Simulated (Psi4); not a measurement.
## SiH2: frequency calculation

- system: SiH2, SMILES [SiH2]
- method: B3LYP/cc-pVDZ, RKS, dispersion D3(BJ) (Psi4 1.11)

The geometry was optimised with B3LYP/cc-pVDZ.

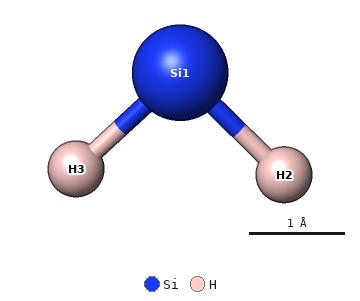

Fig. 1: The structure as given in the input (ball-and-stick view, seen at a tilt; atoms are numbered from 1 in the order of the input). Bond lengths as drawn: H–Si 1.54 Å.

### Input file (run.py)
```python
import numpy as np
from ase.calculators.psi4 import Psi4
from ase.io import read
from ase.vibrations import Vibrations

mol = read('h2si.xyz')
calc = Psi4(atoms=mol, method='b3lyp-d3bj', basis='cc-pVDZ', memory='1600MB', num_threads=1, charge=0, multiplicity=1, label='h2si')
mol.calc = calc

vib = Vibrations(mol, delta=0.01)
vib.run()
vib.summary()
```

### File h2si.xyz
```
3
H2Si
Si    -0.407323     0.466390    -0.253623
H      0.913289     0.524398     0.536934
H     -0.325904    -1.070842    -0.340795
```

Hardware: 1 thread of Intel Xeon (Sapphire Rapids), 64 GiB of memory available, shared host.

Launch command:
```bash
python run.py
```

### The program's output
```
gradient() will perform analytic gradient computation.

   => Loading Basis Set <=

    Name: CC-PVDZ
    Role: ORBITAL
    Keyword: BASIS

   => B3LYP-D3(BJ): Empirical Dispersion <=

        s6 =       1.000000
        s8 =       1.988900
        a1 =       0.398100
        a2 =       4.421100

         ---------------------------------------------------------
                                   SCF
                              RKS Reference
                        1 Threads,   1525 MiB Core
         ---------------------------------------------------------

  ==> Geometry <==

    Molecular point group: c1
    Full point group: C1

    Geometry (in Angstrom), charge = 0, multiplicity = 1:

       Center              X                  Y                   Z               Mass
    ------------   -----------------  -----------------  -----------------  -----------------
         SI          -0.047111722232     0.049705598669    -0.023971507024    27.976926534650
         H            1.273500277768     0.107713598669     0.766585492976     1.007825032230
         H            0.034307277768    -1.487526401331    -0.101143507024     1.007825032230

  Running in c1 symmetry.

  Rotational constants: A =      7.69163  B =      6.92137  C =      3.64310 [cm^-1]
  Rotational constants: A = 230589.36418  B = 207497.32147  C = 109217.36951 [MHz]
  Nuclear repulsion =    9.857213126804799

  Charge       = 0
  Multiplicity = 1
  Electrons    = 16
  Nalpha       = 8
  Nbeta        = 8

  ==> Algorithm <==

  SCF Algorithm Type is DF.
  DIIS enabled.
  MOM disabled.
  Fractional occupation disabled.
  Guess Type is SAD.
  Energy threshold   = 1.00e-08
  Density threshold  = 1.00e-08
  Integral threshold = 1.00e-12

  ==> Primary Basis <==

  Basis Set: CC-PVDZ
    Blend: CC-PVDZ
    Number of shells: 14
    Number of basis functions: 28
    Number of Cartesian functions: 29
    Spherical Harmonics?: true
    Max angular momentum: 2

  ==> DFT Potential <==

   => LibXC <=

    Version 7.1.2

   => Composite Functional: B3LYP-D3BJ2B <=

    B3LYP-d3bj2b Hyb-GGA Exchange-Correlation Functional

    Deriv               =              1
    GGA                 =           TRUE
    Meta                =          FALSE

    Exchange Hybrid     =           TRUE
    MP2 Hybrid          =          FALSE

   => Exchange Functionals <=

    0.0800   Slater exchange
    0.7200         Becke 88

   => Exact (HF) Exchange <=

    0.2000               HF

   => Correlation Functionals <=

    0.1900   Vosko, Wilk & Nusair (VWN5_RPA)
    0.8100   Lee, Yang & Parr

   => LibXC Density Thresholds  <==

    XC_HYB_GGA_XC_B3LYP:  1.00E-15

   => Molecular Quadrature <=

    Radial Scheme          =       TREUTLER
    Pruning Scheme         =           NONE
    Nuclear Scheme         =       TREUTLER

    Blocking Scheme        =         OCTREE
    BS radius alpha        =              1
    Pruning alpha          =              1
    Radial Points          =             75
    Spherical Points       =            302
    Total Points           =          65225
    Total Blocks           =            539
    Max Points             =            256
    Max Functions          =             28
    Weights Tolerance      =       1.00E-15

   => Loading Basis Set <=

    Name: (CC-PVDZ AUX)
    Role: JKFIT
    Keyword: DF_BASIS_SCF

  ==> Integral Setup <==

  DFHelper Memory: AOs need 0.001 GiB; user supplied 1.064 GiB.
  SCF_SUBTYPE=INCORE selected. In-core MEM_DF algorithm will be used.
  Using in-core AOs.

  ==> MemDFJK: Density-Fitted J/K Matrices <==

    J tasked:                   Yes
    K tasked:                   Yes
    wK tasked:                   No
    Memory [MiB]:              1089
    Algorithm:                 Core
    Schwarz Cutoff:           1E-12
    Mask sparsity (%):       0.0000
    Fitting Condition:        1E-10

   => Auxiliary Basis Set <=

  Basis Set: (CC-PVDZ AUX)
    Blend: CC-PVDZ-JKFIT
    Number of shells: 54
    Number of basis functions: 158
    Number of Cartesian functions: 180
    Spherical Harmonics?: true
    Max angular momentum: 3

  Cached 100.0% of DFT collocation blocks in 0.053 [GiB].

  Minimum eigenvalue in the overlap matrix is 2.2500206725E-02.
  Reciprocal condition number of the overlap matrix is 6.5725273486E-03.
    Using symmetric orthogonalization.

  ==> Pre-Iterations <==

  SCF Guess: Superposition of Atomic Densities via on-the-fly atomic UHF (no occupation information).

   -------------------------
    Irrep   Nso     Nmo
   -------------------------
     A         28      28
   -------------------------
    Total      28      28
   -------------------------

  ==> Iterations <==

                           Total Energy        Delta E     RMS |[F,P]|

   @DF-RKS iter SAD:  -290.25232974459476   -2.90252e+02   0.00000e+00
   @DF-RKS iter   1:  -290.61381471022366   -3.61485e-01   4.85029e-03 DIIS/ADIIS
   @DF-RKS iter   2:  -290.62907091907721   -1.52562e-02   1.97740e-03 DIIS/ADIIS
   @DF-RKS iter   3:  -290.63176821238147   -2.69729e-03   1.54094e-04 DIIS/ADIIS
   @DF-RKS iter   4:  -290.63178343148758   -1.52191e-05   3.22795e-05 DIIS
   @DF-RKS iter   5:  -290.63178423482310   -8.03336e-07   4.46219e-06 DIIS
   @DF-RKS iter   6:  -290.63178425305750   -1.82344e-08   1.23171e-07 DIIS
   @DF-RKS iter   7:  -290.63178425307149   -1.39835e-11   1.89886e-08 DIIS
   @DF-RKS iter   8:  -290.63178425307188   -3.97904e-13   5.18741e-09 DIIS
  Energy and wave function converged.

  ==> Post-Iterations <==

   Electrons on quadrature grid:
      Ntotal   =   16.0000051737 ; deviation = 5.174e-06

    Orbital Energies [Eh]
    ---------------------

    Doubly Occupied:

       1A    -66.162114     2A     -5.304675     3A     -3.669090
       4A     -3.660321     5A     -3.657605     6A     -0.506790
       7A     -0.325332     8A     -0.243812

    Virtual:

       9A     -0.119435    10A      0.033334    11A      0.076058
      12A      0.249342    13A      0.273375    14A      0.306992
      15A      0.312298    16A      0.347247    17A      0.349398
      18A      0.354296    19A      0.437204    20A      0.493491
      21A      0.650546    22A      0.808788    23A      1.327467
      24A      1.375957    25A      1.453488    26A      1.540785
      27A      1.879803    28A      1.903310

    Final Occupation by Irrep:
              A
    DOCC [     8 ]
    NA   [     8 ]
    NB   [     8 ]

  @DF-RKS Final Energy:  -290.63178425307188

   => Energetics <=

    Nuclear Repulsion Energy =              9.8572131268047993
    One-Electron Energy =                -421.5146276012973203
    Two-Electron Energy =                 138.4204261115427528
    DFT Exchange-Correlation Energy =     -17.3931582039042780
    Empirical Dispersion Energy =          -0.0016376862178750
    VV10 Nonlocal Energy =                  0.0000000000000000
    Total Energy =                       -290.6317842530718849

Computation Completed

Properties will be evaluated at   0.000000,   0.000000,   0.000000 [a0]

Properties computed using the SCF density matrix

 Multipole Moments:

 ------------------------------------------------------------------------------------
     Multipole            Electronic (a.u.)      Nuclear  (a.u.)        Total (a.u.)
 ------------------------------------------------------------------------------------

 L = 1.  Multiply by 2.5417464519 to convert [e a0] to [Debye]
 Dipole X            :         -1.1865912            1.2250026            0.0384114
 Dipole Y            :          1.2529560           -1.2924487           -0.0394928
 Dipole Z            :         -0.6036799            0.6233089            0.0196290
 Magnitude           :                                                    0.0584843

 ------------------------------------------------------------------------------------

	total time  =          1 seconds =       0.02 minutes

         ------------------------------------------------------------
                                   SCF GRAD
         ------------------------------------------------------------

  ==> Geometry <==

    Molecular point group: c1
    Full point group: C1

    Geometry (in Angstrom), charge = 0, multiplicity = 1:

       Center              X                  Y                   Z               Mass
    ------------   -----------------  -----------------  -----------------  -----------------
         SI          -0.047111722232     0.049705598669    -0.023971507024    27.976926534650
         H            1.273500277768     0.107713598669     0.766585492976     1.007825032230
         H            0.034307277768    -1.487526401331    -0.101143507024     1.007825032230

  Nuclear repulsion =    9.857213126804799

  ==> Basis Set <==

  Basis Set: CC-PVDZ
    Blend: CC-PVDZ
    Number of shells: 14
    Number of basis functions: 28
    Number of Cartesian functions: 29
    Spherical Harmonics?: true
    Max angular momentum: 2

  ==> DFJKGrad: Density-Fitted SCF Gradients <==

    Gradient:                    1
    J tasked:                  Yes
    K tasked:                  Yes
    wK tasked:                  No
    Integrals threads:           1
    Memory [MiB]:             1144
    Schwarz Cutoff:          1E-12
    Fitting Condition:       1E-10

   => Auxiliary Basis Set <=

  Basis Set: (CC-PVDZ AUX)
    Blend: CC-PVDZ-JKFIT
    Number of shells: 54
    Number of basis functions: 158
    Number of Cartesian functions: 180
    Spherical Harmonics?: true
    Max angular momentum: 3

  ==> DFT Potential <==

   => LibXC <=

    Version 7.1.2

   => Composite Functional: B3LYP-D3BJ2B <=

    B3LYP-d3bj2b Hyb-GGA Exchange-Correlation Functional

    Deriv               =              1
    GGA                 =           TRUE
    Meta                =          FALSE

    Exchange Hybrid     =           TRUE
    MP2 Hybrid          =          FALSE

   => Exchange Functionals <=

    0.0800   Slater exchange
    0.7200         Becke 88

   => Exact (HF) Exchange <=

    0.2000               HF

   => Correlation Functionals <=

    0.1900   Vosko, Wilk & Nusair (VWN5_RPA)
    0.8100   Lee, Yang & Parr

   => LibXC Density Thresholds  <==

    XC_HYB_GGA_XC_B3LYP:  1.00E-15

   => Molecular Quadrature <=

    Radial Scheme          =       TREUTLER
    Pruning Scheme         =           NONE
    Nuclear Scheme         =       TREUTLER

    Blocking Scheme        =         OCTREE
    BS radius alpha        =              1
    Pruning alpha          =              1
    Radial Points          =             75
    Spherical Points       =            302
    Total Points           =          65225
    Total Blocks           =            539
    Max Points             =            256
    Max Functions          =             28
    Weights Tolerance      =       1.00E-15

  -Total Gradient:
     Atom            X                  Y                   Z
    ------   -----------------  -----------------  -----------------
       1       -0.000057198563     0.000343934033    -0.000005929816
       2       -0.000233355227    -0.000347076313    -0.000167218035
       3        0.000289321458     0.000004646055     0.000172537449

	total time  =          0 seconds =       0.00 minutes
```

### Standard output
```
---------------------
  #    meV     cm^-1
---------------------
  0    7.0i     56.2i
  1    2.6i     21.2i
  2    0.5i      3.7i
  3    0.1i      0.7i
  4    0.1       1.0
  5    5.7      46.3
  6  125.1    1009.3
  7  248.4    2003.4
  8  249.3    2010.4
---------------------
Zero-point energy: 0.314 eV
```

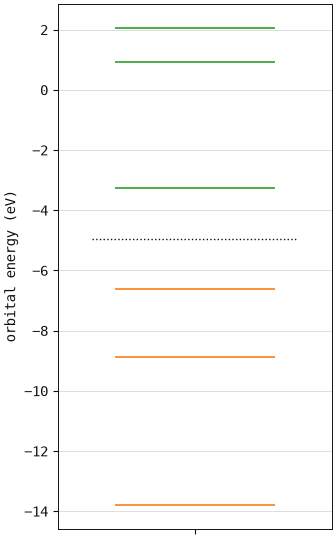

Fig. 2: Orbital energies near the frontier; the dotted line parts filled from empty levels, and levels within 0.02 eV of each other stand side by side. Highest filled −6.63 eV, lowest empty −3.25 eV, 3.38 eV apart.

### Key numbers

```json
{"quantity": "outcome", "value": "converged"}
{"quantity": "total energy", "value": "−290.631787 hartree"}
{"quantity": "dispersion energy", "value": "−0.001638 hartree"}
{"quantity": "basis functions", "value": "28"}
{"quantity": "HOMO", "value": "−6.63 eV"}
{"quantity": "LUMO", "value": "−3.25 eV"}
{"quantity": "dipole moment", "value": "0.15 D"}
{"quantity": "wall time", "value": "28 s"}
{"quantity": "peak memory", "value": "0.5 GiB"}
```
